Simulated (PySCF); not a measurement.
## Electronic structure of C$_{4}$H$_{17}$N$_{3}$Si$_{3}$ in real space

Input file:

```
{"job": {"kind": "nmr", "xc": "PBE0", "basis": "pcSseg-1"}, "charge": 0, "multiplicity": 1}
C      2.382110     1.960097    -0.301053
C      2.011053     0.544265    -0.737871
C      3.244475    -0.341684    -0.904938
Si     0.793953    -0.271067     0.452001
N      0.361022    -1.899625     0.017285
Si    -1.231624    -2.243603    -0.608210
N     -2.467940    -1.516631     0.385291
Si    -2.310480     0.128643     0.928055
C     -3.542252     1.322654     0.180224
N     -0.717595     0.602252     0.385452
H      1.509041     2.631532    -0.257774
H      3.107369     2.417701    -0.995120
H      2.845604     1.961925     0.699948
H      1.482803     0.593868    -1.708612
H      3.802067    -0.434819     0.042891
H      3.942203     0.074344    -1.651044
H      2.969223    -1.356700    -1.231644
H      1.439733    -0.303027     1.809051
H      0.872777    -2.667496     0.439042
H     -1.435870    -3.724318    -0.597884
H     -1.331728    -1.736026    -2.008410
H     -3.117751    -2.134570     0.859857
H     -2.478898     0.155848     2.419106
H     -3.384875     2.346797     0.555941
H     -3.451393     1.332660    -0.917309
H     -4.573145     1.029675     0.433334
H     -0.658252     1.545820     0.012715
```

Run with:

```sh
OMP_NUM_THREADS=1 python probes_run.py task.json out
```

Geometry: PBE0-D3(BJ)/def2-SVP.

Computed with PBE0/pcSseg-1, SCF density, gas phase, non-relativistic (PySCF).

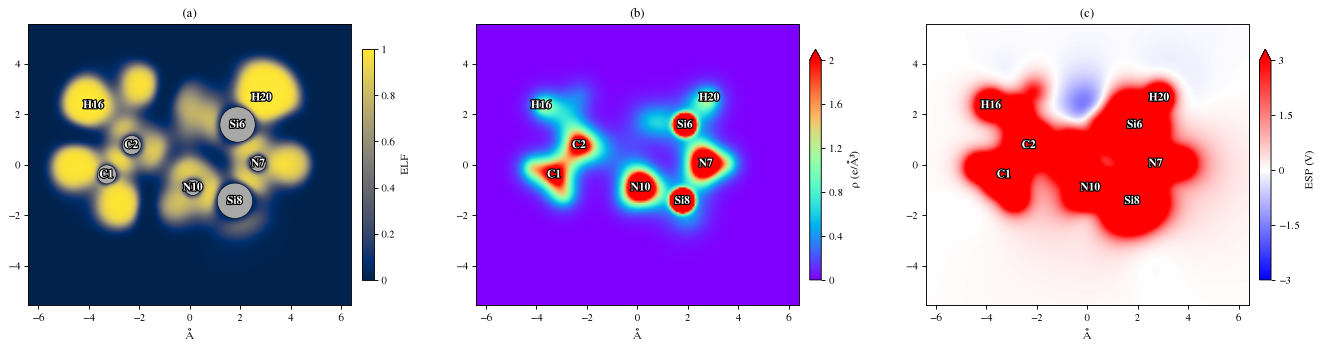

Figure 1. (a) ELF; (b) electron density; (c) electrostatic potential on the plane of atoms N7, Si8 and N10. Grey discs cover the atomic cores in the ELF map.

Q: Describe what can be read from this map.

A:
- Atoms in the plane: C, Si, N and H.
- C–C (1.53 Å): ρ at the midpoint is about 1.6 e/Å³; the ELF peaks at about 0.95 between the atoms (localised, covalent bonding).
- Si–N (1.74 Å): the density is about 1 e/Å³ at the midpoint; the ELF peaks at about 0.90 between the atoms; a shared but strongly polarised pair.
- Si–H (1.49 Å): ρ is about 0.78 e/Å³ halfway; the ELF climbs to about 1 towards the hydrogen, as it does in any bond to H.
- In this plane, outside the dense part of the molecule, the potential is most negative (−1.6 V) near N5, which lies off the plane.

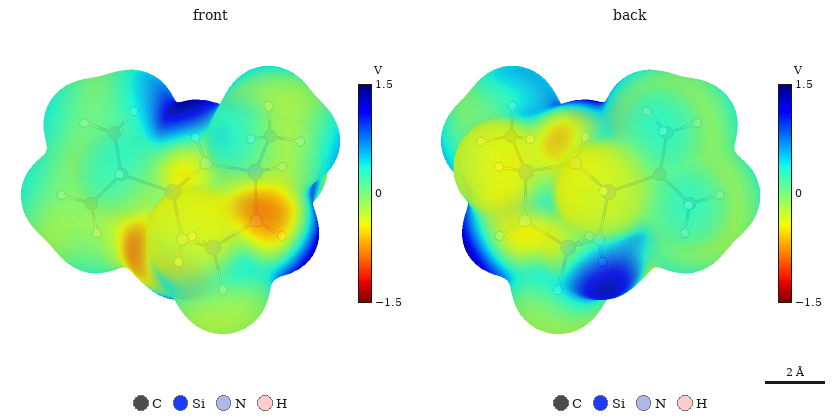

Figure 2. The molecular electrostatic potential painted on the density surface at 0.001 e/bohr³, seen from the front and from behind; the colour scale runs from red (negative) to blue (positive).

Q: Where is the surface potential most negative and most positive?

A: The most negative region (about −0.8 V) lies over N5 and N7, the most positive (about +1.3 V) over H19, H22 and H27.

Timing: the PBE0/pcSseg-1 NMR shielding run behind this (27 atoms in its input) took 5.1 min of wall time on one thread of Intel Xeon at 2.5 GHz, with a peak memory of 1.4 GiB. The host was shared, so the time is rough.
